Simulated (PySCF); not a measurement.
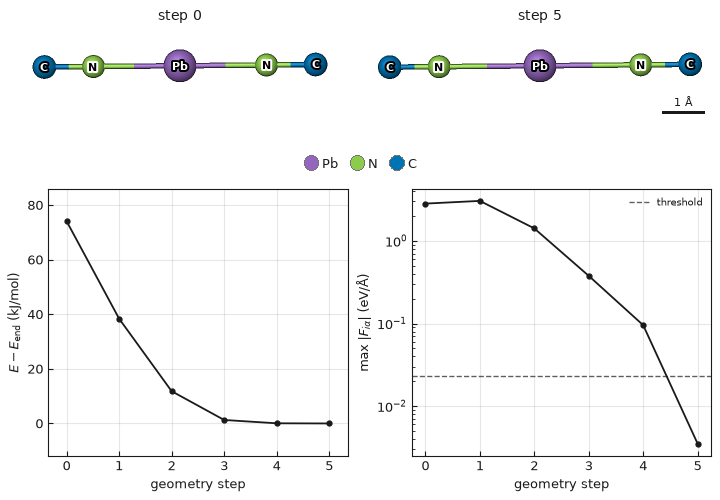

First and last geometry of a relaxation of PbC$_{2}$N$_{2}$ (charge +2), with the history of the run. The picture is a ball-and-stick view, seen at a tilt.

Theory: PySCF, RKS PBE, Pb def2-SVP with ECP60, N def2-SVP, C def2-SVP; non-relativistic Hamiltonian with scalar-relativistic core potentials; density fitting. (symmetry kept (D∞h))

> Read the history and describe the run.

It converged. The largest moves after the best rigid fit, 0.35 Å, are those of C atoms. By element the largest moves are C 0.35 Å, N 0.34 Å. Pb stays in place. Near-neighbour distances that change, for instance: N–Pb 2.083 → 2.425 Å, C–N 1.180 → 1.189 Å. Over 5 geometry steps the energy falls by 74.1 kJ/mol. Largest force component: 2.8 eV/Å at the start, 0.0035 eV/Å at the end. The run took 17 s on 2 threads of Arm Neoverse V2, on a shared host, peak memory 0.49 GiB.

| step | E − E(0), kJ/mol | largest force component, eV/Å |
| --- | --- | --- |
| 0 | 0.00 | 2.8274 |
| 1 | -35.73 | 3.0494 |
| 2 | -62.30 | 1.4166 |
| 3 | -72.84 | 0.3774 |
| 4 | -74.06 | 0.0955 |
| 5 | -74.12 | 0.0035 |
